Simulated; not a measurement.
**Single-point calculation, with input and output: WSe$_{2}$**

The run: single-point calculation of WSe$_{2}$ (slab, 6 atoms in the cell). Method and program: DFT, PBE, plane waves, PAW, no spin polarisation.

The geometry comes from this level: r2scan-rvv10. It belongs to a series of runs on one base structure; here: low cutoff and coarse mesh. Figures and captions count atoms from 1; the log counts them from 0 in places.

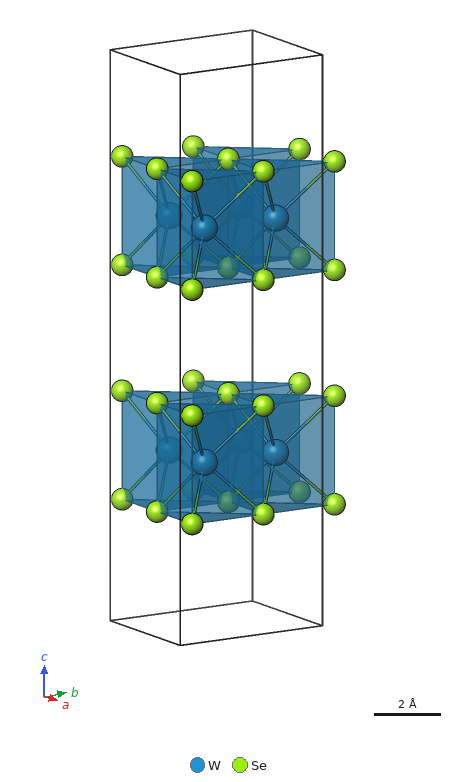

*The structure (polyhedral view of the 2 × 2 repeat of the cell, with the vacuum cut short, seen slightly off an axis; polyhedra are completed across the faces of the cell). An atom can appear more than once, as a periodic image.*

Results in brief

- outcome: converged
- electrons treated: 92
- free energy: −42647.5914 eV
- Fermi energy: −4.342 eV
- gap on the k-point mesh: 1.57 eV
- largest force (length of the vector): 0.359 eV/Å
- hardware: 2 threads of Arm Neoverse V2, 24 GiB of memory available, shared host
- wall time: 5.7 s (CPU time 11 s)
- peak memory: 0.45 GiB

Notes

The program warns: the cutoff is below the recommended one. Spin–orbit coupling is left out, which matters for W.

Input
```yaml
crystal:
  lattice:
    - [3.2979459422, 0.0, 0.0]
    - [-1.6489729711, 2.8561049663, 0.0]
    - [0.0, 0.0, 44.8155508752]
  atoms:
    - { symbol: W, position: [0.3333333333, 0.6666666667, 0.2321142534] }
    - { symbol: Se, position: [0.6666666667, 0.3333333333, 0.2692865665] }
    - { symbol: Se, position: [0.6666666667, 0.3333333333, 0.194961229] }
    - { symbol: W, position: [0.3333333333, 0.6666666667, 0.3926688733] }
    - { symbol: Se, position: [0.6666666667, 0.3333333333, 0.4298218977] }
    - { symbol: Se, position: [0.6666666667, 0.3333333333, 0.3554965602] }
  periodic: [true, true, false]
kpoints:
  mp_grid: { grid: [6, 6, 1] }
  band_path:
    path:
      - [0.0, 0.0, 0.0]
      - [0.5, 0.0, 0.0]
      - [0.3333333333, 0.3333333333, 0.0]
      - [0.174479, 0.177083, 0.0]
    npoints: 1
hamiltonian:
  xc: pbe
scf:
  occupations: { method: fermi_dirac, width: 0.02 }
  n_extra_bands: 5
output:
  forces: true
  stress: true
  eigenvalues: true
basis:
  ecutwfc: 260
```

Command:
```bash
dft run input.yaml --threads 2 --pin off --max-ram 3686MiB --backend cpu --events-out ev --progress --plain --runs-dir out
```

The program's output
```
Warning: basis.ecutwfc = 260 eV is below the records' recommended 420 eV, and the density's cutoff is lower with it unless basis.ecutrho_ratio is high enough to keep the records' density cutoff: compare with a run at a higher cutoff
scf.n_extra_bands = 5 over 46 filled bands (N_el = 92.0): the run solves 51 bands
Engine: dft, aarch64-unknown-linux-gnu
Pseudopotentials: kind: paw
Pseudopotential: W, paw, valence charge 14, recommended cutoff 420 eV (normal), W.paw
Pseudopotential: Se, paw, valence charge 16, recommended cutoff 420 eV (normal), Se.paw
Functional definition: PBE
  parameter kappa = 0.804
  parameter beta = 0.06672455060314922
  exchange = pbe_x(kappa = kappa, mu = beta*pi^2/3)
  correlation = pbe_c(beta = beta)
Crystal: 6 atoms, lattice volume = 422.130 Å³
Basis set: ecut = 260 eV, 4107 PW (Γ), exchange–correlation on 36×36×480 points (8 copies of the dense FFT grid, shifted against one another)
Bands: 51, of which v1, the nominal top of the filled ones, is band 46 counted from 1 (45 counted from 0)
Symmetry: 12 space group operations
Space group: P-6m2 (ITA 187), of the structure as read, at distance tolerance 7.5e-5 Å
k-points: 7 of 36 (time reversal used)
Non-local potential: W, projectors of the file, l = 0: 3, l = 1: 2, l = 2: 2, l = 3: 1
Non-local potential: Se, projectors of the file, l = 0: 2, l = 1: 2, l = 2: 3, l = 3: 1
PAW form: soft (Blöchl's): semilocal exchange-correlation on the pseudo side does not see the compensation charge
PAW one-centre angular grid: W, 590 points (default); XC on 64 Gauss nodes
PAW one-centre angular grid: Se, 590 points (default); XC on 64 Gauss nodes
Initial density: superposition of atomic densities (neutral atoms: chi_scale 0, normalization atom), corrected by the library's trained network
Initial wavefunctions: pseudopotential atomic-orbital guess
Functional: x = pbe(κ = 0.804, μ = 0.2195149727645171), c = pbe(β = 0.06672455060314922)
SCF iter   1: F=—  HF=-42647.689777 eV  |F-HF|=—  |Δ(HF+E_count)|=         —  Δρ=5.08e-3  dr2=7.37e-2  ethr=1.77e-3  ⟨swp⟩=10.1  Hψ=1765  notcnv=0
preconditioner: auto → Resta (q_TF=auto, 2.116 Å⁻¹)  ε∞=2.9  [insulator: Δε(μ)=1.583 eV  Ē_g=7.816 eV  σ=0.020 eV  W_gap=1.00  n_scr=30 (ndim 8)  ℏωp=10.8 eV  f_vac=0.691  D(μ)=0.00/eV (n_scr^D=0)  ε∞_Penn≈2.9  vacuum switching on, ρ_ref=4.4e-3 e/Å³]
SCF iter   2: F=—  HF=-42647.599397 eV  |F-HF|=—  |Δ(HF+E_count)|=   9.04e-2  Δρ=2.86e-3  dr2=6.12e-2  ethr=8.01e-5  ⟨swp⟩=3.7  Hψ=991  notcnv=0  defer=6
SCF iter   3: F=—  HF=-42647.598794 eV  |F-HF|=—  |Δ(HF+E_count)|=   6.02e-4  Δρ=1.81e-3  dr2=8.66e-2  ethr=6.65e-5  ⟨swp⟩=4.3  Hψ=742  notcnv=0  defer=6
SCF iter   4: F=—  HF=-42647.591582 eV  |F-HF|=—  |Δ(HF+E_count)|=   7.21e-3  Δρ=7.14e-4  dr2=2.17e-3  ethr=6.65e-5  ⟨swp⟩=3.3  Hψ=603  notcnv=0  defer=6
SCF iter   5: F=—  HF=-42647.591454 eV  |F-HF|=—  |Δ(HF+E_count)|=   1.28e-4  Δρ=2.81e-4  dr2=1.57e-3  ethr=2.36e-6  ⟨swp⟩=3.9  Hψ=669  notcnv=0  defer=6
SCF iter   6: F=—  HF=-42647.591299 eV  |F-HF|=—  |Δ(HF+E_count)|=   1.54e-4  Δρ=9.25e-5  dr2=1.03e-4  ethr=1.70e-6  ⟨swp⟩=2.4  Hψ=494  notcnv=0  defer=6
SCF iter   7: F=—  HF=-42647.591299 eV  |F-HF|=—  |Δ(HF+E_count)|=   1.40e-7  Δρ=3.76e-5  dr2=1.81e-5  ethr=1.12e-7  ⟨swp⟩=3.6  Hψ=607  notcnv=0  defer=6
SCF iter   8: F=—  HF=-42647.591413 eV  |F-HF|=—  |Δ(HF+E_count)|=   1.13e-4  Δρ=6.43e-6  dr2=3.50e-7  ethr=1.96e-8  ⟨swp⟩=2.9  Hψ=585  notcnv=0  defer=6
SCF iter   9: F=-42647.591412 eV  HF=-42647.591412 eV  |F-HF|=1.61e-7  |Δ(HF+E_count)|=   4.05e-7  Δρ=1.68e-6  dr2=3.54e-8  ethr=1.09e-10  ⟨swp⟩=14.7  Hψ=1949  notcnv=0
SCF 1 converged in 9 iterations: F = -42647.591412 eV  dr2 = 3.54e-8
  greatest PAW one-centre occupation: 0.999 electrons in one spin orbital (limit 2), on the Se atom at site 2 (counted from 0), in its partial waves of l = 2
```

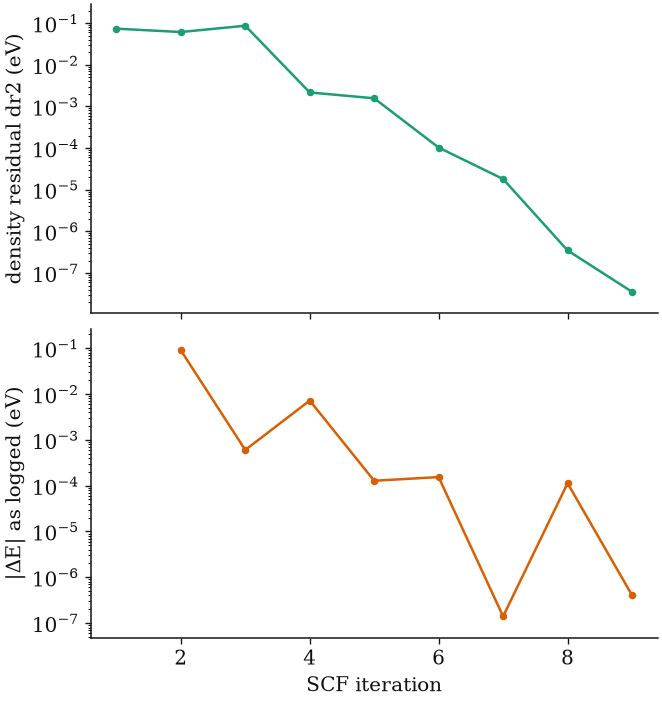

*Convergence of the self-consistent field: density residual dr2 and size of the energy change against the SCF iteration.*

The residual falls almost steadily, with no more than small rises.

```
NSCF: frozen V_eff on 4 k-points
SCF converged after 9 iterations
Free energy (F): -42647.591412 eV
Harris-Foulkes:  -42647.591412 eV  (|F-HF|=1.61e-7)
Internal energy: -42647.591412 eV  (E = F + TS)
E sigma→0 (E₀):  -42647.591412 eV
Fermi energy:    -4.341725 eV
--- Per-component energies (eV) ---
  E_band       = -3342.671932
  E_kinetic    = 1380.338109
  E_local      = -560174.243258  (includes V_loc(G=0)·N_el)
  E_nonlocal   = -2353.419253
  E_hartree    = 279057.182591
  E_xc         = -953.251138
  E_vxc        = -873.782913  (∫ρ·V_xc dr)
  E_paw        = -24797.265156  (= ΣΔE_a)
  E_vpaw       = 564.191489  (= ΣTr[D̂ρ^β])
  E_aug_tail   = -0.030590  (compensation charges beyond the density's cutoff)
  E_ewald      = 265193.097284
  E_smearing   = -0.000000  (= −TS)
  E_closure    = 0.000000  (closes the sum)
  Σ components = -42647.591412   (vs F -42647.591412, Δ=0.00e0)
--- Forces (eV/Å), atoms counted from 1 ---
  atom   1  W     -0.00000000     0.00000000    -0.00678288
  atom   2  Se    -0.00000000     0.00000000     0.27638194
  atom   3  Se    -0.00000000     0.00000000    -0.35942400
  atom   4  W     -0.00000000     0.00000000     0.00678288
  atom   5  Se    -0.00000000     0.00000000     0.35942400
  atom   6  Se    -0.00000000     0.00000000    -0.27638194
  max |Σ_I F_I| component: 2.78e-17 eV/Å
--- 2D stress c σ (N/m, compression-positive) ---
        3.466763       0.000000       0.000000
        0.000000       3.466763       0.000000
        0.000000       0.000000       0.000000
  P = ½ c Tr σ = 3.4668 N/m
--- Band table (eV; the first three rows and the last of 7) ---
  k-point 0: bands = ["-79.2566", "-79.2563", "-53.2543", "-53.2543", "-53.2508", "-53.2508", "-53.2495", "-53.2495", "-53.2445", "-53.2445", "-53.2142", "-53.2142", "-53.2096", "-53.2096", "-53.2065", "-53.2065", "-53.2040", "-53.2035", "-53.2013", "-53.2013", "-53.1965", "-53.1958", "-43.4555", "-43.4506", "-43.3369", "-43.3369", "-43.3291", "-43.3291", "-19.9737", "-19.9426", "-18.6973", "-18.6402", "-11.4642", "-11.2426", "-7.6254", "-7.5264", "-7.5264", "-7.5257", "-7.5257", "-6.9841", "-6.3856", "-6.3856", "-6.3741", "-6.3741", "-5.5976", "-5.2191", "-2.1740", "-2.1740", "-2.1395", "-2.1395", "-1.9850"]
  k-point 1: bands = ["-79.2539", "-79.2538", "-53.2469", "-53.2468", "-53.2461", "-53.2447", "-53.2435", "-53.2432", "-53.2430", "-53.2425", "-53.2132", "-53.2126", "-53.2122", "-53.2118", "-53.2110", "-53.2080", "-53.2069", "-53.2046", "-53.2015", "-53.1988", "-53.1958", "-53.1906", "-43.4462", "-43.4423", "-43.3847", "-43.3830", "-43.3456", "-43.3447", "-19.5726", "-19.5407", "-18.4975", "-18.4461", "-10.9651", "-10.7386", "-8.5905", "-8.5791", "-8.2415", "-7.9665", "-7.1440", "-7.1356", "-6.9750", "-6.9661", "-6.6006", "-6.2921", "-5.7475", "-5.5408", "-3.1154", "-2.8395", "-2.6163", "-2.4336", "-2.4314"]
  k-point 2: bands = ["-79.2487", "-79.2487", "-53.2488", "-53.2472", "-53.2441", "-53.2426", "-53.2365", "-53.2357", "-53.2329", "-53.2329", "-53.2141", "-53.2139", "-53.2129", "-53.2121", "-53.2112", "-53.2104", "-53.2085", "-53.2071", "-53.1966", "-53.1955", "-53.1919", "-53.1857", "-43.4992", "-43.4991", "-43.4216", "-43.4197", "-43.3706", "-43.3678", "-18.6131", "-18.5808", "-18.0325", "-17.9914", "-10.6546", "-10.5972", "-9.6965", "-9.5207", "-9.5192", "-9.4177", "-7.8219", "-7.8135", "-7.2515", "-6.8977", "-6.3903", "-6.3891", "-6.3717", "-6.3000", "-3.0896", "-2.8277", "-2.8054", "-2.8027", "-1.9888"]
  k-point 6: bands = ["-79.2448", "-79.2448", "-53.2407", "-53.2407", "-53.2405", "-53.2402", "-53.2400", "-53.2381", "-53.2345", "-53.2340", "-53.2154", "-53.2144", "-53.2128", "-53.2120", "-53.2110", "-53.2098", "-53.2089", "-53.2074", "-53.1970", "-53.1946", "-53.1909", "-53.1856", "-43.5006", "-43.5005", "-43.4739", "-43.4736", "-43.4039", "-43.4024", "-17.7039", "-17.6725", "-17.5798", "-17.5481", "-10.5549", "-10.5295", "-10.4260", "-10.3932", "-9.5273", "-9.4900", "-9.0055", "-8.7960", "-8.4588", "-8.3875", "-7.6136", "-7.3215", "-5.1520", "-5.1103", "-3.5424", "-3.5415", "-2.3737", "-2.1107", "-1.7094"]
```

File bands.tsv
```
# k_distance	band_0	band_1	band_2	band_3	band_4	band_5	band_6	band_7	band_8	band_9	band_10	band_11	band_12	band_13	band_14	band_15	band_16	band_17	band_18	band_19	band_20	band_21	band_22	band_23	band_24	band_25	band_26	band_27	band_28	band_29	band_30	band_31	band_32	band_33	band_34	band_35	band_36	band_37	band_38	band_39	band_40	band_41	band_42	band_43	band_44	band_45	band_46	band_47	band_48	band_49	band_50
# fermi_ev = -4.341725
# lock_threshold_ev = 1e-6
# [0, 0, 0] at k_distance = 0.000000
# [0.5, 0, 0] at k_distance = 1.099957
# [0.3333333333, 0.3333333333, 0] at k_distance = 1.735017
# [0.174479, 0.177083, 0] at k_distance = 2.335356
# levels_relative_to = fermi_ev
# free_energy_ev = -42647.591412
# largest_residual_norms_ev = 3.217e-4 3.404e-4 4.766e-4 4.125e-4 4.321e-4 4.434e-4 4.115e-4 4.234e-4 4.251e-4 4.438e-4 5.131e-4 4.389e-4 3.850e-4 4.779e-4 4.149e-4 4.330e-4 4.217e-4 4.587e-4 3.433e-4 3.843e-4 4.087e-4 3.975e-4 1.716e-3 1.663e-3 1.839e-3 1.884e-3 1.680e-3 2.006e-3 1.407e-3 1.420e-3 1.764e-3 1.361e-3 1.725e-3 2.080e-3 1.409e-3 2.464e-3 1.718e-3 1.232e-3 1.780e-3 1.767e-3 1.698e-3 1.848e-3 1.565e-3 1.529e-3 2.008e-3 1.517e-3 2.070e-3 2.034e-3 1.317e-3 1.801e-3 1.715e-3
0.000000	-74.914922	-74.914539	-48.912558	-48.912558	-48.909076	-48.909076	-48.907773	-48.907773	-48.902805	-48.902805	-48.872436	-48.872436	-48.867831	-48.867831	-48.864814	-48.864814	-48.862248	-48.861812	-48.859533	-48.859533	-48.854765	-48.854092	-39.113808	-39.108862	-38.995206	-38.995206	-38.987398	-38.987398	-15.631957	-15.600876	-14.355597	-14.298467	-7.122479	-6.900867	-3.283680	-3.184664	-3.184664	-3.183935	-3.183935	-2.642363	-2.043864	-2.043864	-2.032404	-2.032404	-1.255877	-0.877374	2.167675	2.167675	2.202245	2.202245	2.356753
1.099957	-74.904453	-74.904283	-48.906155	-48.904273	-48.902228	-48.898039	-48.892803	-48.892364	-48.888978	-48.888673	-48.876109	-48.872862	-48.871049	-48.869083	-48.867354	-48.867313	-48.864003	-48.862603	-48.856156	-48.854584	-48.848378	-48.842457	-39.218806	-39.217111	-39.067877	-39.064709	-39.038116	-39.035490	-13.653191	-13.621742	-13.410132	-13.375588	-7.175636	-7.136248	-5.941679	-5.872064	-5.085003	-4.920591	-3.816593	-3.808387	-3.097442	-2.767717	-1.835653	-1.740875	-1.711423	-1.692420	1.635924	1.641837	1.936913	2.043062	2.778446
1.735017	-74.903104	-74.903065	-48.899013	-48.898994	-48.898728	-48.898441	-48.898287	-48.896352	-48.892767	-48.892267	-48.873644	-48.872710	-48.871104	-48.870317	-48.869248	-48.868112	-48.867150	-48.865640	-48.855260	-48.852847	-48.849183	-48.843917	-39.158893	-39.158735	-39.132139	-39.131874	-39.062126	-39.060642	-13.362169	-13.330800	-13.238057	-13.206405	-6.213134	-6.187796	-6.084276	-6.051500	-5.185540	-5.148307	-4.663788	-4.454285	-4.117094	-4.045784	-3.271917	-2.979768	-0.810306	-0.768538	0.799315	0.800249	1.968007	2.230994	2.632365
2.335356	-74.907775	-74.907757	-48.903229	-48.902768	-48.902717	-48.900644	-48.900065	-48.898332	-48.897863	-48.897145	-48.870946	-48.870624	-48.870553	-48.869902	-48.868365	-48.867863	-48.867810	-48.864127	-48.855539	-48.854695	-48.849283	-48.844490	-39.126719	-39.126331	-39.083066	-39.079823	-39.039059	-39.038662	-14.441261	-14.408734	-13.766975	-13.723987	-5.859994	-5.739673	-5.420768	-5.289752	-4.683958	-4.616298	-4.128455	-3.986097	-2.919365	-2.897249	-2.276174	-2.006490	-1.606235	-1.553327	0.788592	1.061163	1.658345	1.770606	1.803640
```

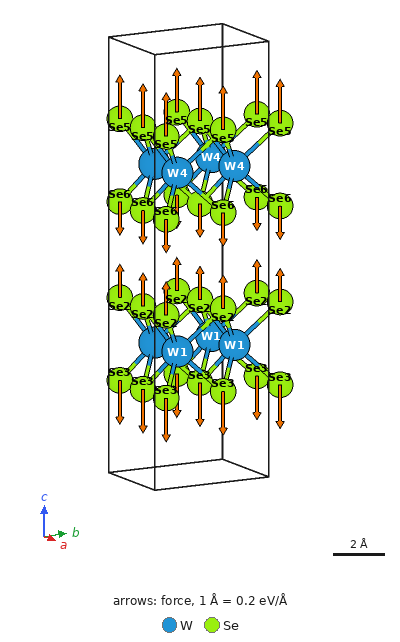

*Forces on the atoms as orange arrows (ball-and-stick view of the 2 × 2 repeat of the cell, with the vacuum cut short, seen slightly off an axis; bonded neighbours outside the cell are drawn too; atoms are numbered from 1 in the order of the input); the smallest are left out.*

The largest act on Se3, Se5 (0.36 eV/Å); Se2, Se6 (0.28 eV/Å). The geometry is not a stationary point of this energy.

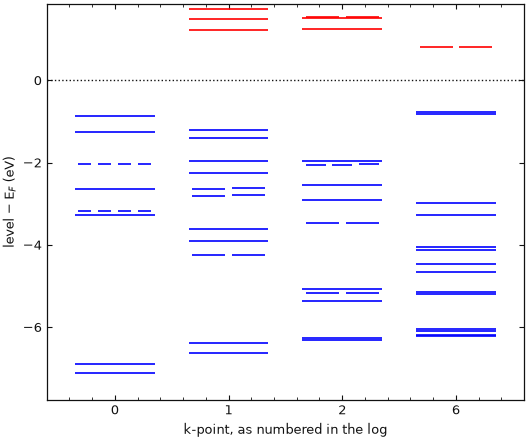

*Kohn–Sham levels near the Fermi level (dotted) at the few k-points that the log prints; levels within 0.02 eV of each other stand side by side.*

Among these points the highest filled and lowest empty levels are 1.57 eV apart, which is the gap on the mesh.
